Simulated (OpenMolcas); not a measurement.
# BH2Br (SMILES [H]B([H])Br): a chain of runs

Aim: a series of 12 runs (HF/ANO-S-MB, CASSCF(2,2)/ANO-S-VDZP, NEVPT2(2,2)/ANO-S-VDZP, CASPT2[IPEA 0](2,2)/ANO-S-VDZP, MC-PDFT[ftrevPBE](2,2)/ANO-S-VDZP, CASPT2(2,2)/ANO-S-VDZP, MC-PDFT[tLSDA](2,2)/ANO-S-VDZP, CASPT2[IPEA 0.15](2,2)/ANO-S-VDZP, and more) of BBrH2. 

The calculation is run with OpenMolcas 26.06.

## 1. The system as given

BH2Br has 4 atoms, charge 0, and is taken as a singlet. As SMILES, `[H]B([H])Br`. Geometry: relaxed at GFN2-xTB.

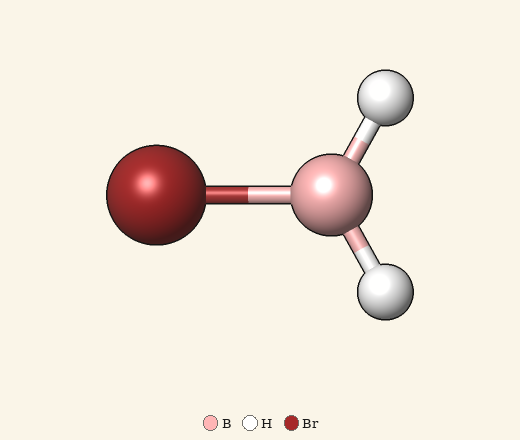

The structure, seen from a chosen angle (boron pink, hydrogen white, bromine red).

## 2. The energy at HF/ANO-S-MB (run 1)

step1.inp

```
* BBrH2 Hartree-Fock
>>> EXPORT MOLCAS_PRINT=2

&GATEWAY
 Coord
 4
 angstrom
 B        0.091040       0.150920      -0.000430
 H        1.259830       0.109070       0.015270
 H       -0.490130       1.165750      -0.019120
 Br      -0.860740      -1.425740       0.004280
 Basis=ANO-S-MB
 Group=NoSym

&SEWARD

&SCF
 PrOrbitals=1
```

Started as:

```sh
$ export MOLCAS_MEM=1860
$ pymolcas step1.inp > step1.log
```

The log of the run:

```text
--- Start Module: gateway ---
[...]
--- Stop Module: gateway /rc=_RC_ALL_IS_WELL_ ---
--- Start Module: seward ---
[...]
      Basis functions           25
--- Stop Module: seward /rc=_RC_ALL_IS_WELL_ ---
--- Start Module: scf ---
[...]
       Convergence after   8 Iterations
[...]
::    Total SCF energy                              -2598.1395823927
[...]
      Total spin, S                                     0.0000000000
[...]
      Total electronic charge=   42.000000
      Total            charge=   -0.000000
[...]
      Dipole Moment (debye):
      Origin of the operator (angstrom)=   -0.7195   -1.1917    0.0036
                   X= -6.7682E-02               Y= -1.1198E-01               Z=  4.0169E-04           Total=  1.3085E-01
      Quadrupole Moment (debye*angstrom):
[...]
--- Stop Module: scf /rc=_RC_ALL_IS_WELL_ ---
[...]
```

Run time: 2 s. Hardware: 1 thread of Arm Neoverse V1, shared host; peak memory 0.37 GiB.

## 3. The vertical excitations at CASSCF(2,2)/ANO-S-VDZP (RICD fitting, 3 states averaged) (run 2)

step2.input

```
* BBrH2 CASSCF
&GATEWAY
Coord
4
angstrom
B        0.091040       0.150920      -0.000430
H        1.259830       0.109070       0.015270
H       -0.490130       1.165750      -0.019120
Br      -0.860740      -1.425740       0.004280
Basis=ANO-S-MB
Group=NoSym
&SEWARD
&RASSCF
FileOrb=$CurrDir/step1.ScfOrb
Alter=1
1 20 21
Spin=1
Nactel=2 0 0
Inactive=20
Ras2=2
CIRoot=3 3 1
OrbListing=Nothing
>>> COPY $Project.RunFile RUNFIL1
>>> COPY $Project.RasOrb INPORB
&GATEWAY
Coord
4
angstrom
B        0.091040       0.150920      -0.000430
H        1.259830       0.109070       0.015270
H       -0.490130       1.165750      -0.019120
Br      -0.860740      -1.425740       0.004280
Basis=ANO-S-VDZP
Group=NoSym
RICD
&SEWARD
>>> COPY $Project.RunFile RUNFIL2
&EXPBAS
&RASSCF
FileOrb=$Project.ExpOrb
Spin=1
Nactel=2 0 0
Inactive=20
Ras2=2
CIRoot=3 3 1
OrbListing=Nothing
OrbAppear=Compact
```

Started as:

```sh
$ export MOLCAS_MEM=1860
$ pymolcas step2.input > step2.log
```

The log of the run:

```text
--- Start Module: gateway ---
[...]
--- Stop Module: gateway /rc=_RC_ALL_IS_WELL_ ---
[...]
      Basis functions           25
[...]
      Number of active orbitals                  2
[...]
      Spin quantum number                      0.0
[...]
      Active orbitals                            2
[...]
      Number of CSFs                             3
[...]
      Number of root(s) required                 3
[...]
      Convergence after  9 iterations
[...]
      printout of CI-coefficients larger than  0.05 for root  1
      energy=   -2598.124165
      conf/sym  11     Coeff  Weight
             1  20   0.56392 0.31800
             2  ud   0.76677 0.58794
             3  02   0.30669 0.09406
[...]
      Natural orbitals and occupation numbers for root  1
      sym 1:   1.970265   0.029735
      Natural orbitals and occupation numbers for root  2
      sym 1:   0.410510   1.589490
      Natural orbitals and occupation numbers for root  3
      sym 1:   1.998758   0.001242
      ************************************************************************************************************************
      *                                                    Final results                                                     *
[...]
::    RASSCF root number  1 Total energy:  -2598.12416542
::    RASSCF root number  2 Total energy:  -2597.89072184
::    RASSCF root number  3 Total energy:  -2597.45762897
[...]
      Basis functions           51
[...]
--- Start Module: expbas ---
[...]
--- Stop Module: expbas /rc=_RC_ALL_IS_WELL_ ---
--- Start Module: rasscf ---
[...]
      Convergence after 16 iterations
[...]
      Natural orbitals and occupation numbers for root  1
      sym 1:   1.988404   0.011596
      Natural orbitals and occupation numbers for root  2
      sym 1:   0.592950   1.407050
      Natural orbitals and occupation numbers for root  3
      sym 1:   0.002131   1.997869
      ************************************************************************************************************************
      *                                                    Final results                                                     *
[...]
::    RASSCF root number  1 Total energy:  -2598.28878884
::    RASSCF root number  2 Total energy:  -2598.02767682
::    RASSCF root number  3 Total energy:  -2597.61601453
[...]
      Total electronic charge=   42.000000
      Total            charge=   -0.000000
[...]
      Dipole Moment (debye):
      Origin of the operator (angstrom)=   -0.7195   -1.1917    0.0036
                   X= -6.3393E+00               Y= -1.0501E+01               Z=  3.1262E-02           Total=  1.2266E+01
      Quadrupole Moment (debye*angstrom):
[...]
```

Wall time 7.5 s (1 thread of Arm Neoverse V1, shared host); peak memory 0.37 GiB.

The roots found:

```csv
excited state,energy (eV)
1,7.105
2,18.307
```

Runs 3 to 11 aren't shown in full; the table further down has their settings and results.

## 4. A geometry optimisation at CASSCF(2,2)/ANO-S-VDZP (RICD fitting) (run 12)

step12.inp

```
>>> EXPORT MOLCAS_PRINT=2

&GATEWAY
 COORD
 4
 angstrom
 B        0.091040       0.150920      -0.000430
 H        1.259830       0.109070       0.015270
 H       -0.490130       1.165750      -0.019120
 Br      -0.860740      -1.425740       0.004280
 BASIS=ANO-S-VDZP
 GROUP=NoSym
 RICD
>>> COPY $CurrDir/step2.RasOrb $Project.RasOrb
>>> EXPORT MOLCAS_MAXITER=40
>>> Do While

&SEWARD

&RASSCF
 FILEORB=$Project.RasOrb
 SPIN=1
 NACTEL=2 0 0
 INACTIVE=20
 RAS2=2
 ORBLISTING=Nothing
 ORBAPPEAR=Compact

&SLAPAF
>>> EndDo
```

Started as:

```sh
$ export MOLCAS_MEM=1860
$ pymolcas step12.inp > step12.log
```

The log of the run:

```text
[...]
      Basis functions           51
[...]
      Number of active orbitals                  2
[...]
      Spin quantum number                      0.0
[...]
      Active orbitals                            2
[...]
      Number of CSFs                             3
[...]
      Number of root(s) required                 1
[...]
      Convergence after 42 iterations
[...]
      printout of CI-coefficients larger than  0.05 for root  1
      energy=   -2598.321036
      conf/sym  11     Coeff  Weight
             1  20   0.99602 0.99205
             3  02  -0.08917 0.00795
      Natural orbitals and occupation numbers for root  1
      sym 1:   1.984099   0.015901
      ************************************************************************************************************************
      *                                                    Final results                                                     *
[...]
::    RASSCF root number  1 Total energy:  -2598.32103571
[...]
 *              Molecular gradients               *
 **************************************************
  Irreducible representation: a
 ------------------------------------------------------------------------------------------
                              X                       Y                       Z
 ------------------------------------------------------------------------------------------
  B1               -1.91026055443100E-02   -3.15776549751181E-02    9.79470672283558E-05
  H2               -1.11735265375508E-02    1.94778624492686E-03   -1.69704359670848E-04
  H3                6.95063597439116E-03   -8.98665110135788E-03    1.86364975840500E-04
  BR4               2.33254961075069E-02    3.86165198315176E-02   -1.14607683398167E-04
 ------------------------------------------------------------------------------------------
[...]
      Convergence after  4 iterations
[...]
      Natural orbitals and occupation numbers for root  1
      sym 1:   1.980008   0.019992
      ************************************************************************************************************************
      *                                                    Final results                                                     *
[...]
::    RASSCF root number  1 Total energy:  -2598.32573432
[...]
      Total electronic charge=   42.000000
      Total            charge=   -0.000000
[...]
      Dipole Moment (debye):
      Origin of the operator (angstrom)=   -0.7480   -1.2389    0.0037
                   X=  6.1882E-01               Y=  1.0249E+00               Z= -3.0300E-03           Total=  1.1972E+00
      Quadrupole Moment (debye*angstrom):
[...]
```

Run time: 20 s. Hardware: 1 thread of Arm Neoverse V1, shared host; peak memory 0.14 GiB.

The path in brief:

```csv
step,energy from the first frame kept (eV),largest force (eV/Å)
0,0.0000,2.3199
1,-0.0805,1.3738
2,-0.1245,0.4232
3,-0.1273,0.1524
4,-0.1279,0.0101
```

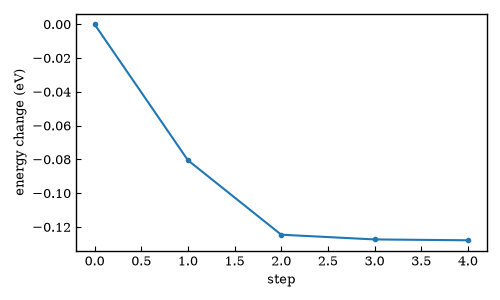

Energy along the run.

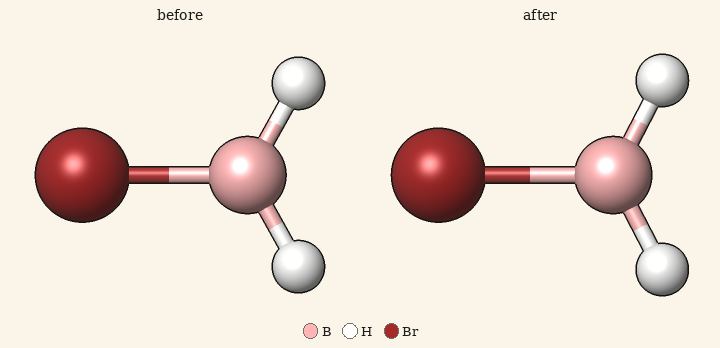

Before and after, at one scale.

After the run. Bond lengths: B1–Br4 1.949 Å, B1–H2 1.188 Å, B1–H3 1.188 Å. Angles: H2–B1–Br4 117.4°, H3–B1–Br4 117.4°, H2–B1–H3 125.2°.

## 5. The series

```csv
run,level,integral approximation,task,active rule,partner,energy (Eh),dipole moment (D) of the reference,wall time
1,HF/ANO-S-MB,none,energy,–,base,-2598.139582,0.13,2 s
2,"CASSCF(2,2)/ANO-S-VDZP (RICD fitting, 3 states averaged)",RICD,excited,pi,base,-2598.288789,1.38,7.5 s
3,"NEVPT2(2,2)/ANO-S-VDZP (RICD fitting, pt2 variant SC-NEVPT2)",RICD,energy,pi,rattled,-2598.513130,1.10,5.4 s
4,"CASPT2[IPEA 0](2,2)/ANO-S-VDZP (RICD fitting, ipea shift 0 Eh, pt2 variant XMS, 3 states averaged, root 1)",RICD,optimise,pi,base,-2598.521893,1.93,46 s
5,"MC-PDFT[ftrevPBE](2,2)/ANO-S-VDZP (RICD fitting, 3 states averaged)",RICD,excited,pi,base,-2600.296534,1.38,7.5 s
6,"CASPT2(2,2)/ANO-S-VDZP (RICD fitting, ipea shift 0.25 Eh, pt2 variant MS, real shift 0.2 Eh, 3 states averaged)",RICD,excited,pi,base,-2598.500724,1.38,4.8 s
7,"MC-PDFT[tLSDA](2,2)/ANO-S-VDZP (RICD fitting, 3 states averaged)",RICD,excited,pi,base,-2597.203992,–,5.7 s
8,"CASPT2[IPEA 0.15](2,2)/ANO-S-VDZP (RICD fitting, ipea shift 0.15 Eh, pt2 variant XMS, real shift 0.3 Eh, 3 states averaged)",RICD,excited,pi,base,-2598.511593,1.38,4.5 s
9,"MC-PDFT[ftLSDA](2,2)/ANO-S-VDZP (RICD fitting)",RICD,energy,pi,triplet,-2597.328197,4.20,4.2 s
10,"CASSCF(2,2)/ANO-S-VDZP (RICD fitting, root 3, 3 states averaged)",RICD,gradient,pi,base,-2597.616015,–,6 s
11,"CASSCF(2,2)/ANO-S-VDZP (RICD fitting, 3 states averaged)",RICD,excited,pi,base,-2598.288790,1.38,4.2 s
12,"CASSCF(2,2)/ANO-S-VDZP (RICD fitting)",RICD,optimise,pi,base,-2598.325734,1.20,20 s
```

## 6. Outcome

| quantity | value |
| --- | --- |
| run 12, CASSCF(2,2)/ANO-S-VDZP: total energy at the end | -2598.32573 Eh |
| run 12, CASSCF(2,2)/ANO-S-VDZP: dipole moment (CASSCF density) | 1.20 D |

What this shows: In run 1 the basis is minimal, so dipoles, gaps and forces are rough. All runs together took 2 min, the longest 46 s.
